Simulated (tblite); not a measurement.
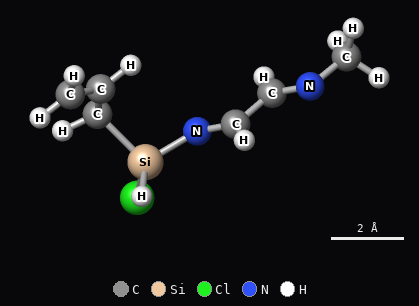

The input geometry (ball-and-stick view, seen at a tilt).

## C₆H₁₁ClN₂Si: frequency calculation

- system: C₆H₁₁ClN₂Si
- method: GFN2-xTB harmonic vibrations, gas phase (tblite 0.8.0)

It belongs to a series of runs on one base structure; here: H on C replaced by CH=NMe.

**Input**
```
{"job": {"kind": "ir", "xc": "GFN2-xTB", "basis": "xTB"}, "charge": 0, "multiplicity": 1}
C     -3.804047     0.758965     0.949138
C     -2.726597     0.723274     0.185808
C     -2.509951    -0.239330    -0.926152
Si    -1.210141    -1.563013    -0.466963
Cl    -1.035305    -2.904656    -1.966690
N      0.287474    -0.735695    -0.501265
C      1.177472    -0.391651     0.320025
C      2.333428     0.370228    -0.123360
N      3.220043     0.706503     0.710079
C      4.365651     1.437809     0.297255
H     -3.912886     1.466216     1.753355
H     -4.628901     0.082751     0.793560
H     -1.910699     1.411938     0.365740
H     -2.166572     0.296085    -1.813012
H     -3.447476    -0.735268    -1.178121
H     -1.611542    -2.284454     0.740239
H      1.161773    -0.632649     1.386635
H      2.374912     0.611342    -1.193230
H      5.248474     0.859599     0.574642
H      4.396740     2.366501     0.869413
H      4.389232     1.661208    -0.777566
```

The first line tells a small driver script what to run in tblite; the rest is the geometry in Å.

Launch command:
```bash
OMP_NUM_THREADS=1 python <driver script> task.json out
```

**What the program printed**
```
mode    cm-1     km/mol
  1      21.1      0.04
  2      45.9      0.38
  3      58.7      0.35
  4      71.8      1.59
  5      85.4      0.53
  6     102.4      0.67
  7     114.4      1.46
  8     189.7      7.54
  9     196.6      1.70
 10     232.9     12.23
 11     254.6      9.81
 12     271.9     38.64
 13     313.5      4.38
 14     397.2      8.51
 15     416.5     12.98
 16     496.1     27.38
 17     510.7     62.31
 18     598.3     23.80
 19     626.9    135.06
 20     668.6    310.43
 21     754.3     34.08
 22     791.5     33.03
 23     857.3      1.11
 24     871.4    125.57
 25     883.9     19.82
 26     923.6      1.09
 27     956.2     21.00
 28    1021.6      8.95
 29    1031.0     48.46
 30    1056.9     22.58
 31    1069.1      2.27
 32    1139.7     20.90
 33    1161.1     10.80
 34    1176.3     48.63
 35    1213.6     19.65
 36    1257.2     22.42
 37    1299.1      9.02
 38    1331.2      6.45
 39    1380.8      2.32
 40    1412.3      7.38
 41    1443.4      4.38
 42    1455.8      0.98
 43    1460.1     47.69
 44    1682.2    116.81
 45    1710.5     23.57
 46    1735.0    119.66
 47    2242.8    236.48
 48    2869.2     32.32
 49    2896.1     18.58
 50    2899.3    147.79
 51    2970.5     27.32
 52    2981.1      9.24
 53    2992.9     28.70
 54    2999.9     12.88
 55    3048.8     40.06
 56    3098.1     25.63
 57    3125.2     52.02
```

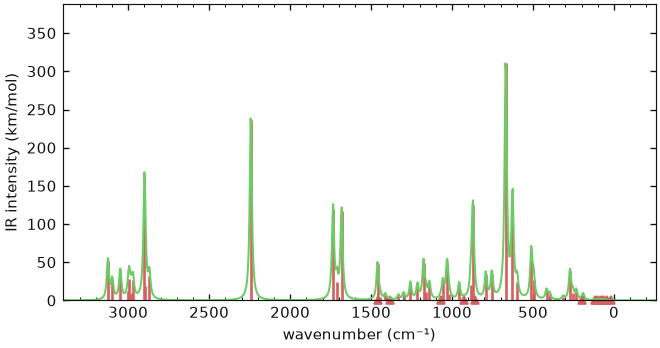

Harmonic infrared spectrum, unscaled: sticks (degenerate modes added up, dark ones marked on the axis) with a Lorentzian envelope of 16 cm⁻¹ full width, scaled to the tallest stick. 57 modes from 21 to 3125 cm⁻¹, none imaginary. The strongest line is at 669 cm⁻¹ (310 km/mol).

**Key numbers**

- outcome: converged
- total energy: −831.5980 eV
- zero-point energy: 98.4580 kcal/mol
- hardware: 1 CPU thread, shared host
- wall time: 2.8 s
- peak memory: 0.18 GiB

Hardware: one thread of Intel Xeon at 2.7 GHz. The machine was shared with other jobs.
